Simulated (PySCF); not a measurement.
**C$_{7}$H$_{10}$N$_{2}$: density, localisation and related maps**

```xyz
19

C    -1.8328   -1.1850   -0.7495
N    -1.1727   -0.0830   -0.0919
C    -1.9169    0.6469    0.9064
C     0.1982   -0.0160   -0.0961
C     0.9044    0.9128    0.6828
C     2.2826    0.9686    0.6014
C     2.9429    0.0958   -0.2481
N     2.2971   -0.7951   -0.9822
C     0.9850   -0.8527   -0.9096
H    -1.5799   -1.1972   -1.8112
H    -2.9100   -1.0602   -0.6642
H    -1.5593   -2.1533   -0.3131
H    -1.6652    0.3303    1.9262
H    -1.7233    1.7177    0.8150
H    -2.9812    0.4871    0.7499
H     0.3897    1.5868    1.3490
H     2.8340    1.6804    1.1975
H     4.0197    0.0995   -0.3459
H     0.5382   -1.6118   -1.5351
```

Geometry: GFN2-xTB.

Level of theory: PySCF 2.14.0, PBE0/pcSseg-1, SCF density, in a chloroform solvent model, non-relativistic.

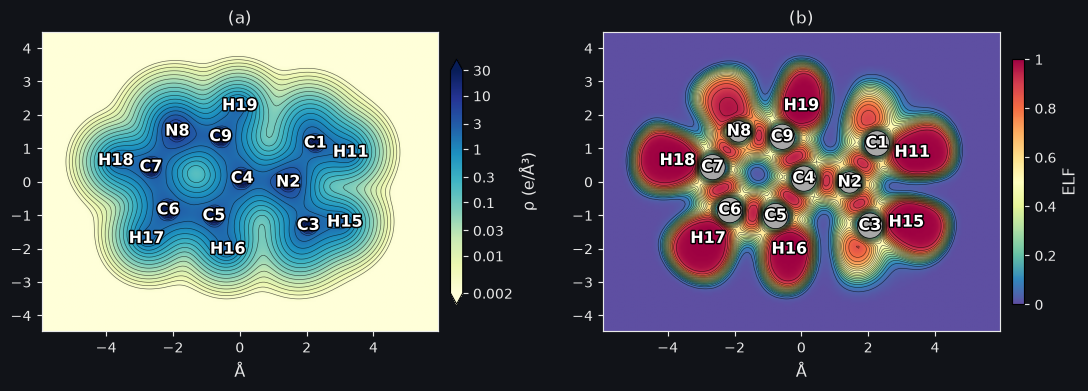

Figure 1. (a) electron density; (b) ELF on the plane of atoms C4, C5 and C6. Grey discs cover the atomic cores in the ELF map.

Describe what can be read from this map.

Answer. The section cuts through C, N and H sites.
C–N (1.32 Å): ρ at the midpoint is about 2.5 e/Å³; the ELF peaks at about 0.90 between the atoms (localised, covalent bonding).
C–C (1.38 Å): ρ is about 2.1 e/Å³ halfway; the ELF peaks at about 0.95 between the atoms; a covalent bond.
C–H (1.08 Å): ρ is about 2 e/Å³ halfway; the ELF climbs to about 1 towards the hydrogen, as it does in any bond to H (an ordinary covalent bond to hydrogen).
C–N (1.37 Å): the density is about 2.2 e/Å³ at the midpoint; the ELF peaks at about 0.90 between the atoms: localised, covalent bonding.
C–N (1.44 Å): the density is about 1.9 e/Å³ at the midpoint; the ELF peaks at about 0.95 between the atoms: a shared electron pair.
The ELF also peaks beside N8, away from the bonds: lone-pair regions.

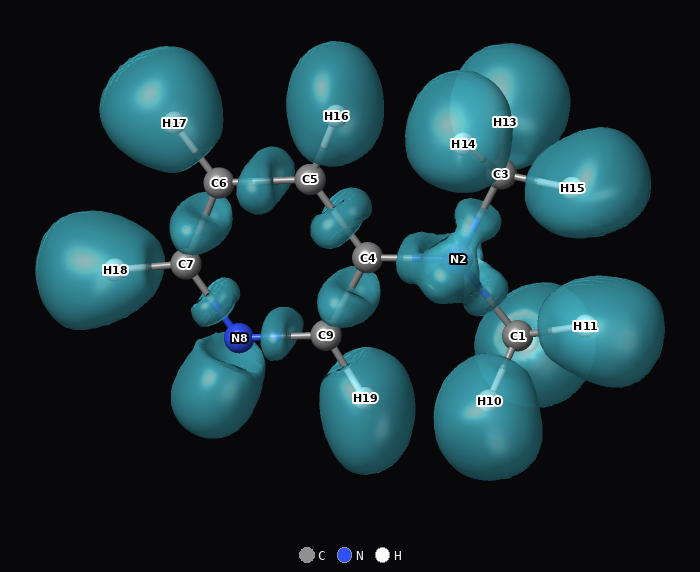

Figure 2. Isosurface of the electron localisation function at 0.8 (cyan), seen at a tilt. Core shells and regions of very low density are left out.

Where are the electrons localised?

Answer. The surface consists of four regions between bonded C–C atoms (shared pairs), two regions between bonded C–N atoms (shared pairs), ten regions around hydrogen nuclei, one region on N in which the atom's valence shell and bonds are merged and one lobe on N, pointing away from the bonds (lone pairs).

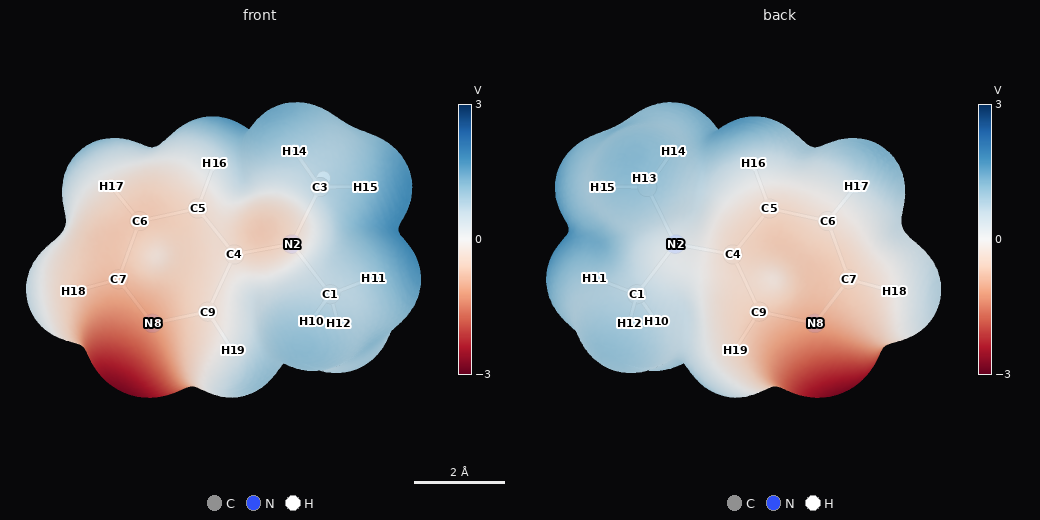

Figure 3. The electrostatic potential painted on the density surface at 0.004 e/bohr³, seen from the front and from behind; red is negative and blue positive.

Where is the surface potential most negative and most positive?

Answer. The most negative region (about −2.7 V) lies over N8, the most positive (about +1.8 V) over H11 and H15. N8 is a likely acceptor of a hydrogen bond.

The PBE0/pcSseg-1 NMR shielding run behind this (19 atoms in its input) took 37 s (wall time) on one thread of Arm Neoverse V2, with a peak memory of 1.1 GiB. The host was shared, so the time is rough.
